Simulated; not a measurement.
# SiPb (zincblende type): how the settings move a single-point run

Question: which choices in the input matter for SiPb (zincblende type)?

Computed with an electronic-structure code (reference: DFT, PBE, all-electron LAPW, scalar-relativistic, unless a step's input says otherwise).

## 1. The system as given

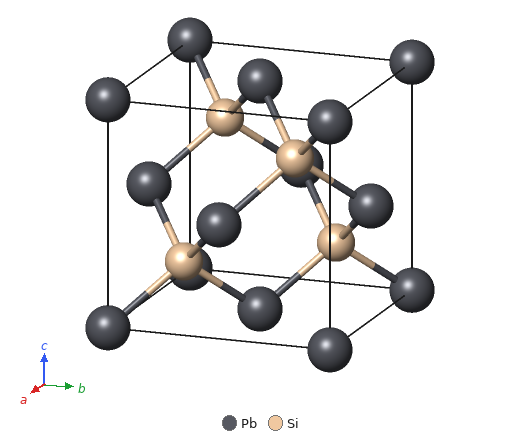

Start, viewed slightly off an axis; lead dark grey, silicon light orange. Atoms on the faces are drawn again on the opposite ones. The cell drawn here is the conventional one, which holds 4 of the cells typed in the input.

Coordinates:

```
CELL_PARAMETERS angstrom
0.00000 3.14419 3.14419
3.14419 0.00000 3.14419
3.14419 3.14419 0.00000
ATOMIC_POSITIONS crystal
Pb 0.00000 0.00000 0.00000
Si 0.25000 0.25000 0.25000
```

## 2. The reference run

input.yaml reads:

```yaml
crystal:
  lattice:
    - [0.0, 3.144189087, 3.144189087]
    - [3.144189087, 0.0, 3.144189087]
    - [3.144189087, 3.144189087, 0.0]
  atoms:
    - { symbol: Pb, position: [0.0, 0.0, 0.0] }
    - { symbol: Si, position: [0.25, 0.25, 0.25] }
kpoints:
  mp_grid: { grid: [9, 9, 9] }
scf:
  occupations: { method: fermi_dirac, width: 0.28 }
hamiltonian:
  xc: pbe
  pseudopotentials: { kind: all_electron, lapw: { basis_error: 0.0005 } }
output:
  forces: true
  stress: true
  eigenvalues: true
```

Launch:

```sh
dft run input.yaml --threads 1 --pin off --max-ram 2048MiB --backend cpu --events-out ev --progress --plain --runs-dir out
```

Excerpt of the output:

```text
[...]
Basis set: ecut = 232.91879788027725 eV, 531 PW (Γ), exchange–correlation at level 2
[...]
k-points: 35 of 729 (time reversal used)
[...]
SCF iter   1: F=—  HF=-575958.106653 eV  |F-HF|=—  |Δ(HF+E_count)|=         —  Δρ=2.07e-2  dr2=4.20e-1  ethr=8.74e-4  ⟨swp⟩=2.2  Hψ=6880  notcnv=0
preconditioner: auto → none  [metal: Δε(μ)=0.169 eV  Ē_g=16.835 eV  σ=0.280 eV  W_gap=0.15  n_scr=14 (ndim 8)  ℏωp=20.0 eV  f_vac=0.166  D(μ)=0.39/eV (n_scr^D=0)  sad-step TF]
SCF iter   2: F=—  HF=-575958.042752 eV  |F-HF|=—  |Δ(HF+E_count)|=   6.39e-2  Δρ=1.41e-2  dr2=2.10e-1  ethr=8.74e-4  ⟨swp⟩=2.0  Hψ=3057  notcnv=0
[...]
SCF iter   6: F=—  HF=-575958.008213 eV  |F-HF|=—  |Δ(HF+E_count)|=   4.43e-5  Δρ=4.88e-5  dr2=2.19e-6  ethr=1.27e-7  ⟨swp⟩=3.0  Hψ=3252  notcnv=0
SCF iter   7: F=-575958.008218 eV  HF=-575958.008217 eV  |F-HF|=1.12e-7  |Δ(HF+E_count)|=   4.45e-6  Δρ=7.63e-6  dr2=5.52e-8  ethr=4.57e-9  ⟨swp⟩=3.0  Hψ=3256  notcnv=0
[...]
SCF converged after 7 iterations
Free energy (F): -575958.008218 eV
[...]
E sigma→0 (E₀):  -575957.947918 eV
[...]
Fermi energy:    9.312276 eV
[...]
  P = ⅓ Tr σ = 0.2699 GPa (2.699 kbar)
[...]
```

It took 6.2 s on 1 thread of AMD EPYC 9R45 (Zen 5), shared host; peak memory 0.34 GiB.

## 3. Again, with occupations.width 0.01

input.yaml: that of step 2 with these lines changed.

```diff
@@ -11,3 +11,3 @@
 scf:
-  occupations: { method: fermi_dirac, width: 0.28 }
+  occupations: { method: fermi_dirac, width: 0.01 }
 hamiltonian:
```

Launch:

```sh
dft run input.yaml --threads 1 --pin off --max-ram 2048MiB --backend cpu --events-out ev --progress --plain --runs-dir out
```

What it wrote, cut to the lines that bear on the results:

```text
LAPW: plane waves up to 7.819 Å⁻¹, error target 5.0e-4 eV per atom; small_component_spin mean_spin; Si in spheres of 1.193 Å, 12 of its electrons in bands, Dirac shells []; Pb in spheres of 1.530 Å, 36 of its electrons in bands, Dirac shells []
[...]
Pseudopotentials: kind: all_electron
Pseudopotential: Pb, LAPW, valence charge 36, Koelling and Harmon's equation, gaussian nucleus
Pseudopotential: Si, LAPW, valence charge 12, Koelling and Harmon's equation, gaussian nucleus
Functional definition: PBE
[...]
Crystal: 2 atoms, lattice volume = 62.166 Å³
Basis set: ecut = 232.91879788027725 eV, 531 PW (Γ), exchange–correlation at level 2
Bands: 29, of which v1, the nominal top of the filled ones, is band 24 counted from 1 (23 counted from 0)
Symmetry: 24 space group operations
Space group: F-43m (ITA 216), of the structure as read, at distance tolerance 4.0e-5 Å
k-points: 35 of 729 (time reversal used)
[...]
SCF iter   1: F=—  HF=-575958.060117 eV  |F-HF|=—  |Δ(HF+E_count)|=         —  Δρ=2.11e-2  dr2=4.34e-1  ethr=9.02e-4  ⟨swp⟩=2.1  Hψ=6378  notcnv=0
[...]
the basis was enlarged: its passes take 361.9 KiB over the memory plan, 1 of 1 planned eigensolver slots
[...]
SCF iter   7: F=-575957.960672 eV  HF=-575957.960672 eV  |F-HF|=9.31e-10  |Δ(HF+E_count)|=   2.46e-7  Δρ=4.46e-6  dr2=7.74e-9  ethr=1.25e-9  ⟨swp⟩=3.0  Hψ=2975  notcnv=0
[...]
SCF converged after 7 iterations
Free energy (F): -575957.960672 eV
[...]
E sigma→0 (E₀):  -575957.960483 eV
Entropy (-TS):   -0.000378 eV (-0.189 meV/atom)
Fermi energy:    9.213985 eV
[...]
--- Forces (eV/Å), atoms counted from 1 ---
  atom   1  Pb    -0.00000000     0.00000000    -0.00000000
  atom   2  Si    -0.00000000    -0.00000000    -0.00000000
[...]
--- Stress (GPa, compression-positive) ---
        0.018105       0.000000      -0.000000
        0.000000       0.018105       0.000000
       -0.000000       0.000000       0.018105
  P = ⅓ Tr σ = 0.0181 GPa (0.181 kbar)
--- Band table (eV; the first three rows and the last of 35) ---
[...]
```

Run time: 5.7 s. Hardware: 1 thread of AMD EPYC 9R45 (Zen 5), shared host; peak memory 0.38 GiB.

Changing the smearing moves the energy by -6.3 meV/atom (σ→0 values). Cost: the same number of cycles.

## 4. All runs together

```csv
run,ending,energy change,pressure (GPa),gap (eV),force (eV/Å),cycles,time
reference,converged,0,0.3,0.00,0.00,7,6.2 s
1: occupations.width 0.01,converged,-6.3 meV/atom (σ→0),0.0,0.00,0.00,7,5.7 s
```

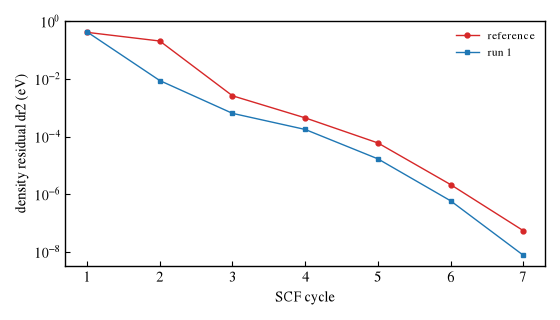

Residual by cycle in the longest SCF loop of each run; runs are numbered as in the table.

**Reading.** Changing the smearing moves the energy by -6.3 meV/atom (σ→0 values). Cost: the same number of cycles.
